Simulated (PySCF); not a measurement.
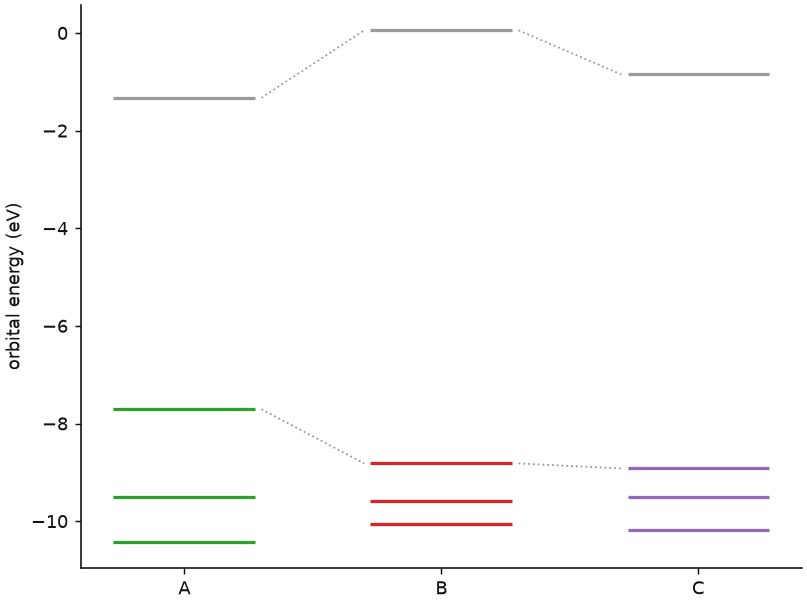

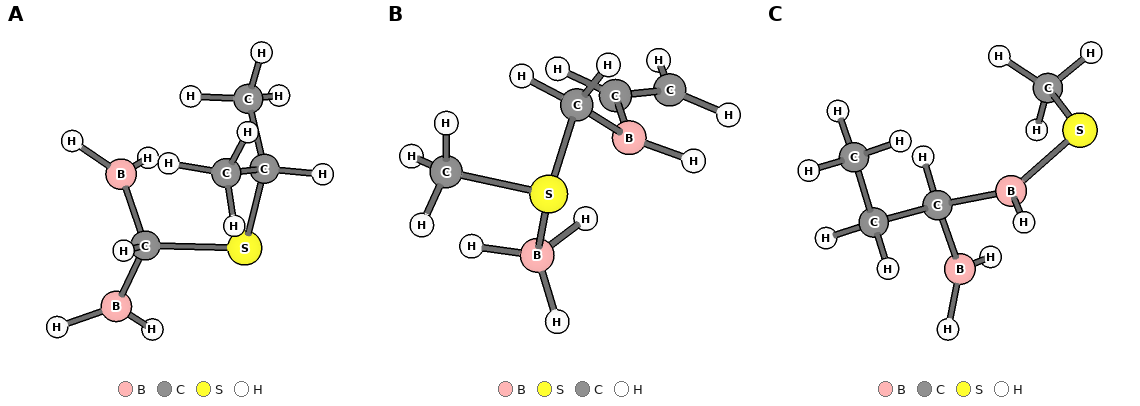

Related molecules: A is C₄H₁₂B₂S, SMILES BC(B)SC(C)C; B is C₄H₁₂B₂S, SMILES [BH3-][S@+](C)CBC=C; C is C₄H₁₂B₂S, SMILES B[C@H](BSC)CC. Frontier orbital energies, CAM-B3LYP/def2-SVPD with PySCF, at a GFN2-xTB geometry (no frequency check); drawn are at most three filled levels and, in grey, the LUMO with any level within 0.03 eV of it; dotted lines join the HOMOs and the LUMOs.

> What does the change do to the frontier levels?

From A to B the HOMO falls by 1.11 eV and the LUMO rises by 1.38 eV, so the separation goes from 6.38 to 8.87 eV. From A to C the HOMO falls by 1.21 eV and the LUMO rises by 0.48 eV, so the separation goes from 6.38 to 8.07 eV.

Caveats, for all or some of the runs: empty levels above zero depend strongly on the basis; one conformer of a flexible molecule; the tight-binding geometry is rougher than a DFT one and adds to the error.

Timing: 3 timed runs behind this (TDDFT CAM-B3LYP/def2-SVPD; inputs of 19 atoms) took 61 to 71 s of wall time each, on one thread of Arm Neoverse V2. The hosts were shared with other jobs, which can slow a run.
